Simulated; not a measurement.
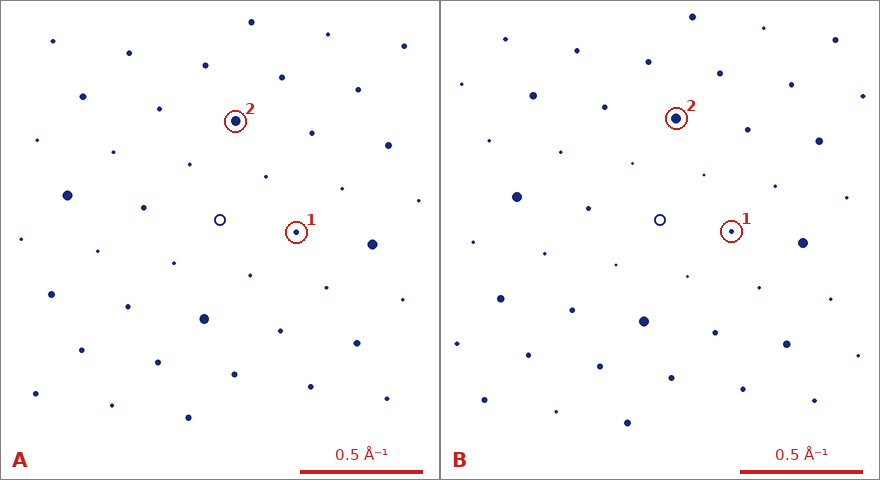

Kinematic electron diffraction patterns (300 kV, B = 0.5 Å², same scale) along [111] of the run's own cell, for the start and the end of one relaxation of SbP3S4 with DFT PBE, scalar-relativistic, plane waves, PAW. k mesh 8×8×6. The start is a generated model structure, and the relaxation ends in the nearest stationary point of its symmetry, not necessarily the ground state. Spot 1 is -1 1 0 and spot 2 is -1 -1 2 in both.

Start structure:

```
Sb P S
1.0
     4.44385    0.00000    0.00000
     0.00000    4.44385    0.00000
     0.00000    0.00000    7.61197
Sb P S
1 3 4
Direct
  0.00000 0.00000 0.50000
  0.50000 0.50000 0.31242
  0.50000 0.50000 0.68758
  0.00000 0.00000 0.00000
  0.00000 0.50000 0.20730
  0.50000 0.00000 0.20730
  0.00000 0.50000 0.79270
  0.50000 0.00000 0.79270
```

Question: Which pattern belongs to the start structure, and which to the relaxed one?

Answer: A is the start: its cell gives d(1) = 3.142 Å, d(2) = 2.423 Å and an angle of 90.0°. B is the relaxed structure, with d(1) = 3.352 Å (+6.7 %), d(2) = 2.362 Å (-2.5 %) and 90.0°.

Question: What did the relaxation do to the structure and the energy?

Answer: The volume changed by -0.5 % to 18.70 Å³ an atom; with the mean shift removed, the atoms moved by up to 0.29 Å relative to the cell; the space group stayed P4/mmm (No. 123); the free energy fell by 120 meV an atom. Relaxed cell: a = 4.741 Å, b = 4.741 Å, c = 6.655 Å, α = 90.00°, β = 90.00°, γ = 90.00°.

Run time: the PBE cell relaxation behind this (8 atoms in its input) took 4.1 min (wall time) on one thread of Arm Neoverse V1, with a peak memory of 0.55 GiB. Command: `dft run input.yaml --threads 1 --pin off --max-ram 2560MiB --backend cpu --events-out ev --progress --plain --runs-dir out`. The host was shared, so the time is rough. The program was a development build.
